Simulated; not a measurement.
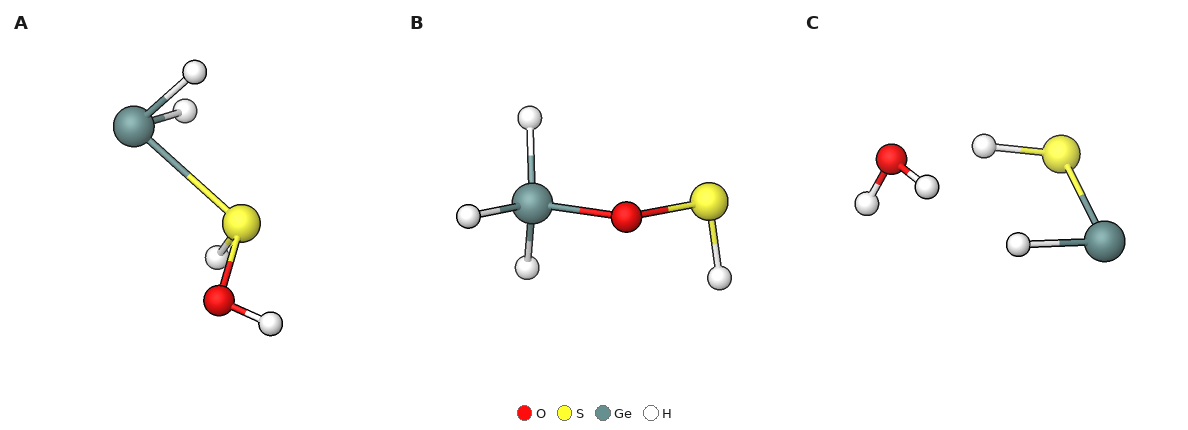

3 stationary structures of one formula. Geometries: PBE-D4/def2-SVP. Electronic energies: PBE-D4/def2-SVP, without zero-point energy. No frequency run is at hand to confirm each as a minimum. Each is one conformer, not always the lowest.

Question: Which is lowest in energy, and by how much?

Answer: C is lowest (C1); B lies 23.5 kcal/mol above it (C1), A lies 44.8 kcal/mol above it (C1).

Run times: 3 timed runs behind this (inputs of 7 atoms) took 8.5 to 28 s of wall time each, on 2 threads of Arm Neoverse V1. The hosts were shared with other jobs. The program was a development build.
